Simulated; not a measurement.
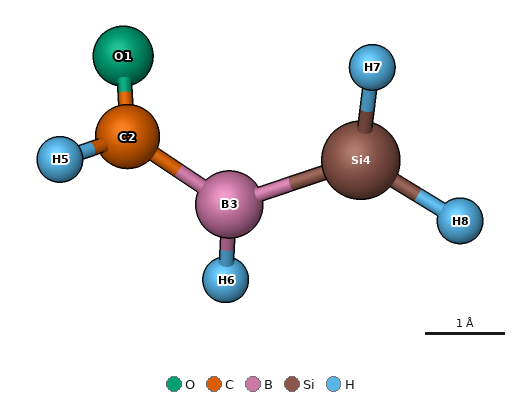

*The structure (ball-and-stick view, seen at a tilt; atoms are numbered from 1 in the order of the input).*

Bond lengths as drawn: B–C 1.58 Å, B–H 1.21 Å, B–Si 1.93 Å, C–H 1.13 Å, C–O 1.22 Å and H–Si 1.49 Å.

## Single-point calculation of CH4BOSi

The run: single-point calculation of CH4BOSi, multiplicity 2. Method and program: B3LYP/def2-SVP, UKS.

The geometry was optimised with r2SCAN/def2-SVP.

**Input**
```yaml
basis:
  gaussian:
    orbitals: def2-SVP
crystal:
  periodic: [false, false, false]
  atoms:
    - {symbol: O, position_ang: [-1.262909, 1.459514, 1.083405]}
    - {symbol: C, position_ang: [-0.067405, 1.419259, 0.836459]}
    - {symbol: B, position_ang: [0.568881, -0.021219, 0.782948]}
    - {symbol: Si, position_ang: [0.232245, -1.185030, -0.718899]}
    - {symbol: H, position_ang: [0.514467, 2.375373, 0.701608]}
    - {symbol: H, position_ang: [1.173636, -0.427022, 1.748207]}
    - {symbol: H, position_ang: [-0.525778, -0.769977, -1.931998]}
    - {symbol: H, position_ang: [0.816064, -2.547898, -0.859330]}
total_charge: 0
magnetization:
  spin_polarized: true
  initial_magnetization: 1
hamiltonian:
  xc: {name: B3LYP}
```

Command:
```bash
dft run job.yaml --threads 1 --pin off --max-ram 3480MiB --events-out events.jsonl --progress --plain --runs-dir runs
```

**What the program printed**
```
Functional definition: B3LYP
  name "B3LYP"
  parameter a0 = 0.2
  parameter ax = 0.72
  parameter ac = 0.81
  exchange = (1 - a0 - ax)*slater_x + ax*b88_x + a0*exact_x
  correlation = (1 - ac)*vwn_rpa_c + ac*lyp_c
792 factors; integrals over basis functions are off by at most 1.2e-3 eV
mean field evaluation 1: about -11690.6101 eV, gradient 3.1e1 eV
mean field evaluation 2: about -11652.9694 eV, gradient 8.4e1 eV
mean field evaluation 4: about -11695.3510 eV, gradient 7.0e0 eV
mean field evaluation 8: about -11695.8119 eV, gradient 8.2e-1 eV
mean field evaluation 16: about -11695.8174 eV, gradient 1.6e-3 eV
mean field -11695.81736863 eV, -429.8133605875 hartree, gradient 8.7e-5 eV, S^2 0.753575; 0 other end points of the search recorded, 0 dependent functions left out
reference -11695.81759848 eV, -429.8133690344 hartree; 19, 18 occupied and 61, 62 virtual orbitals, 792 factors
Total energy: -11695.81759848 eV, -429.8133690344 hartree
```

**Summary**

```tsv
quantity	value
outcome	converged
total energy	−429.813369 hartree
basis functions	80
⟨S²⟩	0.754
SCF solution under orbital rotations	stable
hardware	1 thread of Arm Neoverse V2, 24 GiB of memory available, shared host
wall time	4.2 s
peak memory	0.17 GiB
```
